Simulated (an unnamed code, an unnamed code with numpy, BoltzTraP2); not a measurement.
## MgPbSe2 (invented, CuAu-ordered zincblende type): electron mobility, acoustic against temperature, fitted and tested on a withheld row

System: MgPbSe2 (invented, CuAu-ordered zincblende type), 1 Mg, 1 Pb and 2 Se in the cell, space group P-4m2. Cell as run: a = 4.379, b = 4.379, c = 6.466 Å, angles 90.0, 90.0, 90.0°, 4 atoms. From the study “MgPbSe2 (invented, CuAu-ordered zincblende type): polar coupling, polarons and model mobilities”.

Method: DFT LDA, scalar-relativistic, plane waves, PAW (unnamed code). Settings shared by all rows: cutoff 420 eV. The relaxation-time mobilities include in-scattering, computed again from the inputs after a first pass without it. The continuum model cannot tell whether a carrier traps itself on a few atoms, as holes do in many halides and oxides. Two models stand side by side: the polaron model dresses the carrier and counts polar modes alone, while the relaxation-time model keeps the bare mass and adds acoustic and impurity scattering, so their mobilities need not agree. Hellwarth's formula also reads low where kT is well under the phonon energy, by about 3kT/2ħω. These are closed-form models on parabolic, isotropic bands, good for trends.

Models at n = N_ionised = 1e16 cm^-3; no intervalley or optical deformation scattering.

The table, with one value held back:

| temperature (K) | electron mobility, acoustic (cm²/Vs) |
| --- | --- |
| 100 | 10500 |
| 150 | 5700 |
| 200 | 3700 |
| 300 | 2010 |
| 400 | ? |
| 500 | 936 |
| 700 | 565 |

**Question.** Fit the rows given and predict the electron mobility, acoustic at temperature = 400 K.

**Law.** Phonon-limited mobilities often follow a power of the temperature over a limited range, a straight line of ln μ against ln T. Only rows from 200 K up are used. In symbols, ln μ = c0 + c1 ln T, with electron mobility, acoustic in cm²/Vs.

**Fit.** Least squares on 4 rows: the means are 5.94195 for ln T and 7.2501 for ln μ; the sums about the means are Sxx = 0.916402 and Sxy = -1.37421. So c1 = Sxy/Sxx = -1.4996 and c0 = 7.2501 − c1 × 5.94195 = 16.16.

| temperature (K) | ln T | ln μ | computed | fit | computed − fit |
| --- | --- | --- | --- | --- | --- |
| 200 | 5.2983 | 8.2161 | 3700 | 3694.8 | 5.2 |
| 300 | 5.7038 | 7.6059 | 2010 | 2011.4 | -1.4 |
| 500 | 6.2146 | 6.8416 | 936 | 935.0 | 1.0 |
| 700 | 6.5511 | 6.3368 | 565 | 564.5 | 0.5 |

The exponent is c1 = -1.5, so μ goes as T^-1.5 over this range. This recovers the T^(−3/2) law that the deformation-potential formula has built in.

**Prediction.** At temperature = 400 K, ln T = 5.9915, the fit gives ln μ = 7.1751, so the law predicts 1306.6 cm²/Vs. The computed value is 1310 cm²/Vs, 3.4 above the prediction (0.3 % of it). The row lies between fitted rows, so this is an interpolation.

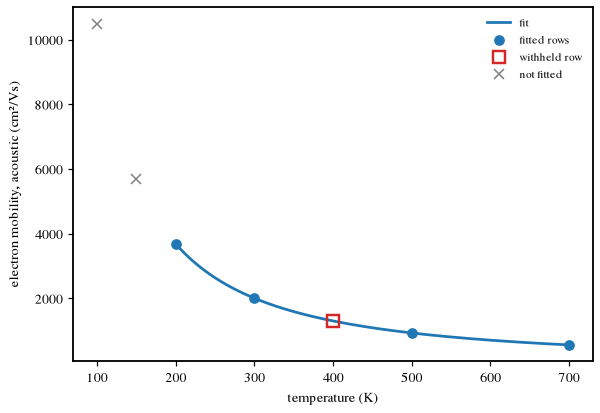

The rows, the fitted law and the withheld row.

Measured cost of this study's runs, whether or not they are used above (LDA, MgPbSe2, 4 atoms), all on 2 threads of Intel Xeon Platinum 8259CL at 2.50GHz (Skylake/Cascade Lake), shared host:

| program | run | k-mesh | cutoff | dense mesh | runs | wall time |
| --- | --- | --- | --- | --- | --- | --- |
| unnamed code | SCF | 4×4×4 | 420 eV | – | 1 | 2.9 s |
| unnamed code | cell relaxation | 6×6×4 | 420 eV | – | 3 | 15 to 24 s each |
| unnamed code | SCF | 6×6×4 | 420 eV | – | 2 | 13 to 15 s each |
| unnamed code | SCF, dense-mesh levels and bands, from a saved state | 6×6×4 | 420 eV | 14×14×10 | 1 | 36 s |
| unnamed code | SCF and states at listed k-points, from a saved state | 6×6×4 | 420 eV | – | 3 | 6.5 to 37 s each |
| BoltzTraP2 | BoltzTraP2 interpolation and integration | – | – | 14×14×10 | 1 | 5.4 s |
| unnamed code | relaxation of atoms and states at listed k-points | 6×6×4 | 420 eV | – | 6 | 15 to 34 s each |
| unnamed code | DFPT phonons | 6×6×4 | 420 eV | – | 1 | 2.8 min |

[Hosts, paths, dates, database ids (printed as entryN), source tags and the programs' standing remarks are cut or masked in the printed files.]
